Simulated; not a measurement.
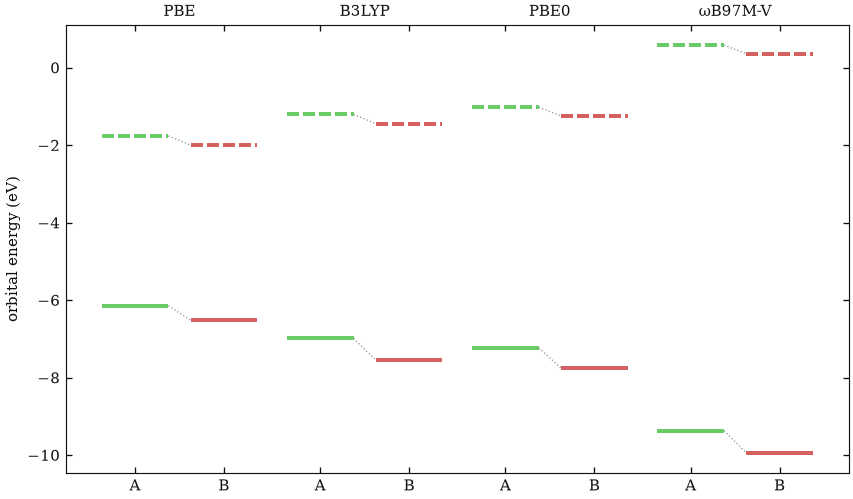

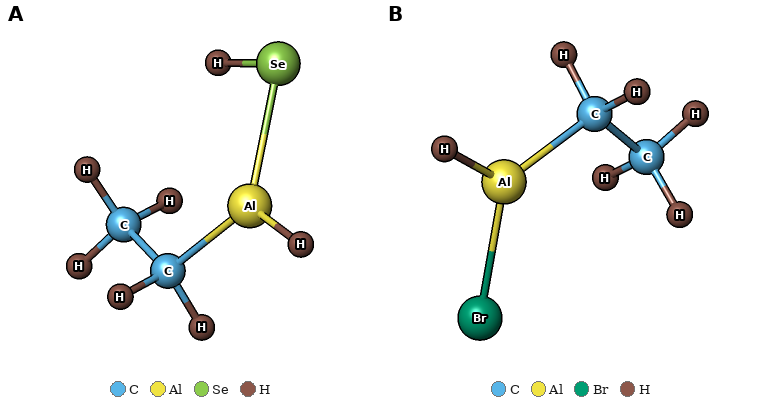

One change: A, C₂H₇AlSe (SMILES C[CH2][AlH][SeH]), becomes B, C₂H₆AlBr (SMILES C[CH2][AlH][Br]). SeH on Al is replaced by Br. HOMO (solid) and LUMO (dashed) computed in def2-TZVPP at PBE0-D4/def2-TZVP geometries, both minima by their frequencies, gas phase. Empty levels above zero depend strongly on the basis.

Q: What does the change do to HOMO and LUMO?

A: PBE: the HOMO falls by 0.37 eV, the LUMO falls by 0.24 eV, and the separation goes from 4.38 to 4.52 eV. B3LYP: the HOMO falls by 0.56 eV, the LUMO falls by 0.24 eV, and the separation goes from 5.78 to 6.10 eV. PBE0: the HOMO falls by 0.52 eV, the LUMO falls by 0.22 eV, and the separation goes from 6.21 to 6.51 eV. ωB97M-V: the HOMO falls by 0.57 eV, the LUMO falls by 0.22 eV, and the separation goes from 9.95 to 10.30 eV.

Q: Do the functionals agree on the effect?

A: They agree on the direction for both levels; the HOMO shift lies between −0.57 and −0.37 eV and the LUMO shift between −0.24 and −0.22 eV, while the separations themselves differ by up to 5.8 eV between functionals.

Note: one conformer of each flexible molecule.
